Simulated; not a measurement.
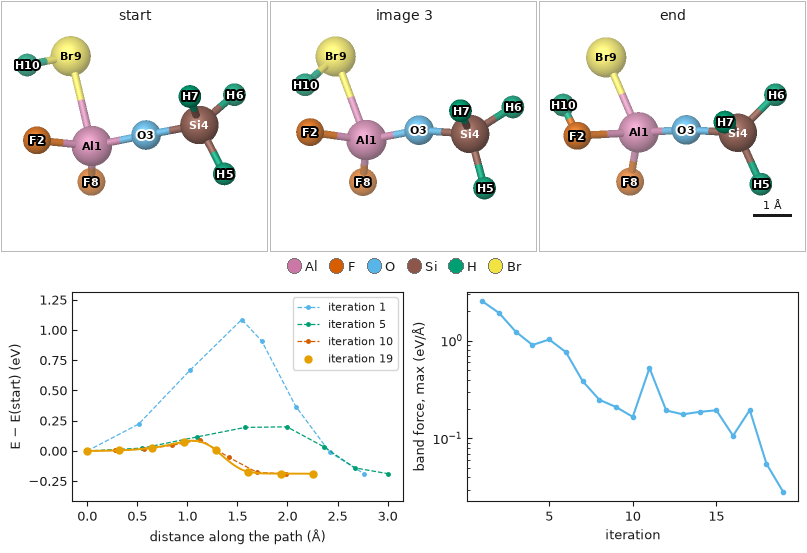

A nudged-elastic-band calculation for AlSiH₄OBrF₂. Images are numbered from 0 (start) to 7 (end). The plot follows the band through its iterations. A ball-and-stick model, seen at a tilt.

These are results of RKS PBE0-D4/def2-SVP, not measurements. Settings: 6 movable images; no climbing image; force threshold 0.05 eV/Å; iteration limit 60; starting path through a guess of the saddle point.

> Judge this run.

The run is converged, with reservations. The band converged in 19 iterations. The largest component of the band force went from 2.5 to 0.028 eV/Å. No image climbed, so unless symmetry puts the highest image on the saddle point, the true maximum along this path can be higher. The first iteration put the highest image at 1.087 eV. The energy climbs by 0.077 eV to image 3 and then falls by 0.266 eV, so the end point sits at −0.188 eV.

The run took 4.9 min on 4 threads of Arm Neoverse V2, on a shared host, peak memory 0.37 GiB.
